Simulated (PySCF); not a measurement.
## NMR shielding calculation, with input and output: CH$_{7}$BClPSi

System: CH$_{7}$BClPSi, SMILES BC[Si@H](P)Cl.
Method: GIAO PBE0/pcSseg-1 NMR shielding, non-relativistic, gas phase (PySCF 2.14.0).

The geometry comes from this level: GFN2-xTB. Figures and captions count atoms from 1; the log counts them from 0 in places.

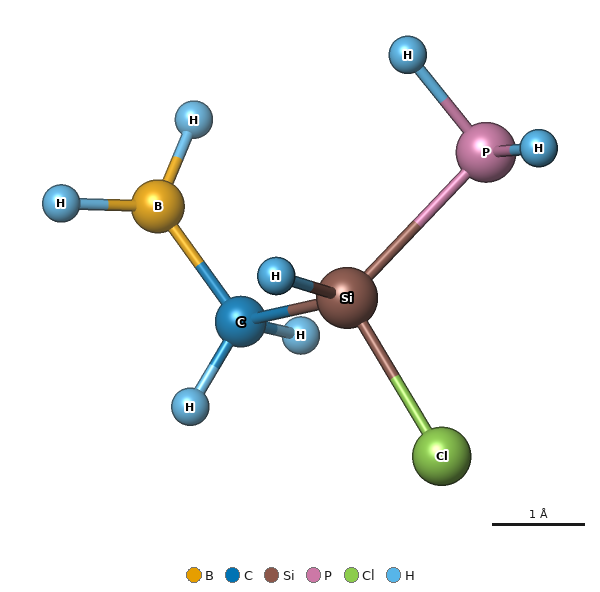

The input geometry (ball-and-stick view, seen at a tilt).

**Input file**
```
{"job": {"kind": "nmr", "xc": "PBE0", "basis": "pcSseg-1", "pop": false}, "charge": 0, "multiplicity": 1}
B     -1.662416     0.880754    -0.140227
C     -1.130069    -0.557178    -0.364072
Si     0.596398    -0.685144     0.458797
P      2.056893     0.523561    -0.750405
Cl     1.205875    -2.620172     0.366418
H     -2.333050     1.126346     0.785968
H     -1.346170     1.739554    -0.869846
H     -0.982497    -0.800282    -1.417217
H     -1.752752    -1.334450     0.076183
H      0.531795    -0.354005     1.888579
H      3.119258     0.345186     0.122507
H      1.697933     1.735145    -0.182712
```

The first line tells a small driver script what to run in PySCF; the rest is the geometry in Å.

Machine: 1 CPU thread, shared host.

Launched with:
```bash
OMP_NUM_THREADS=1 python <driver script> task.json out
```

**The program's output**
```
coarse grid: 11384 points
cycle   1  E = -1157.6375228687  dE =  2.223e-01  |g| = 3.839e-01  |ddm| = 3.028e+00
cycle   2  E = -1157.6306744492  dE =  6.848e-03  |g| = 4.237e-01  |ddm| = 8.285e-01
cycle   3  E = -1157.6779627020  dE = -4.729e-02  |g| = 2.891e-02  |ddm| = 4.618e-01
cycle   4  E = -1157.6781806030  dE = -2.179e-04  |g| = 1.194e-02  |ddm| = 4.938e-02
cycle   5  E = -1157.6782184909  dE = -3.789e-05  |g| = 2.161e-03  |ddm| = 1.679e-02
cycle   6  E = -1157.6782193076  dE = -8.167e-07  |g| = 7.662e-04  |ddm| = 3.144e-03
final grid: 95624 points
cycle   7  E = -1157.7046468491  dE = -2.679e-05  |g| = 5.383e-03  |ddm| = 2.063e-02
cycle   8  E = -1157.7046452220  dE =  1.627e-06  |g| = 5.631e-03  |ddm| = 1.028e-02
cycle   9  E = -1157.7046533492  dE = -8.127e-06  |g| = 6.533e-04  |ddm| = 5.718e-03
cycle  10  E = -1157.7046534428  dE = -9.364e-08  |g| = 1.340e-04  |ddm| = 6.840e-04
cycle  11  E = -1157.7046534476  dE = -4.725e-09  |g| = 3.163e-05  |ddm| = 1.870e-04
cycle  12  E = -1157.7046534478  dE = -2.237e-10  |g| = 9.212e-06  |ddm| = 4.866e-05
```

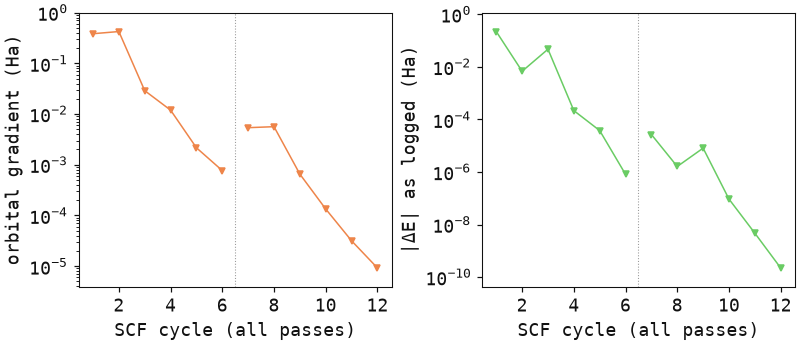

Convergence of the self-consistent field: orbital gradient and size of the energy change against the SCF cycle. The dotted line marks the change from a coarse to the final integration grid. The first 6 cycles use a coarse grid, the final grid takes over at cycle 7, and the field converges after 12 cycles in all.

```
converged SCF energy = -1157.7046534478

GIAO shielding tensors (ppm)
atom      isotropic    diamagn.    paramagn.     s11        s22        s33       span
  0 B       14.361     193.069    -178.708    -65.901    -27.253    136.236    202.137
  1 C      146.216     257.950    -111.735     87.359    159.462    191.826    104.467
  2 Si     340.132     878.470    -538.338    292.602    340.718    387.077     94.475
  3 P      583.493     967.336    -383.843    515.530    607.540    627.409    111.879
  4 Cl     956.936    1148.335    -191.399    911.411    962.923    996.475     85.064
  5 H       23.871      29.905      -6.033     16.398     26.675     28.541     12.143
  6 H       24.071      30.278      -6.207     15.519     26.456     30.239     14.720
  7 H       29.121      31.729      -2.608     26.658     27.591     33.112      6.454
  8 H       29.027      30.817      -1.790     25.881     27.176     34.025      8.145
  9 H       25.691      29.044      -3.352     22.492     23.615     30.968      8.476
 10 H       30.070      29.435       0.635     24.679     27.503     38.028     13.349
 11 H       30.607      30.635      -0.028     25.368     27.586     38.866     13.497
```

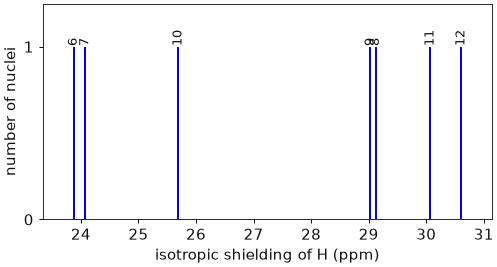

Isotropic shieldings of the hydrogen nuclei in this fixed geometry, labelled by atom number; shielding grows to the right, so chemical shift grows to the left. The least shielded is H6 (23.9 ppm), the most shielded H12 (30.6 ppm).

**Key numbers**

```csv
quantity,value
outcome,converged
total energy,−1157.704653 hartree
HOMO,−7.81 eV
LUMO,−1.81 eV
dipole moment,1.24 D
"isotropic shielding, B",14.4 ppm
"isotropic shielding, C",146.2 ppm
"isotropic shielding, Si",340.1 ppm
"isotropic shielding, P",583.5 ppm
"isotropic shielding, Cl",956.9 ppm
wall time,8.3 s
peak memory,0.73 GiB
```

**Remarks**

Settings chosen away from the usual ones: PBE0/pcSseg-1.

Hardware: one thread of Arm Neoverse V2. The machine was shared with other jobs.
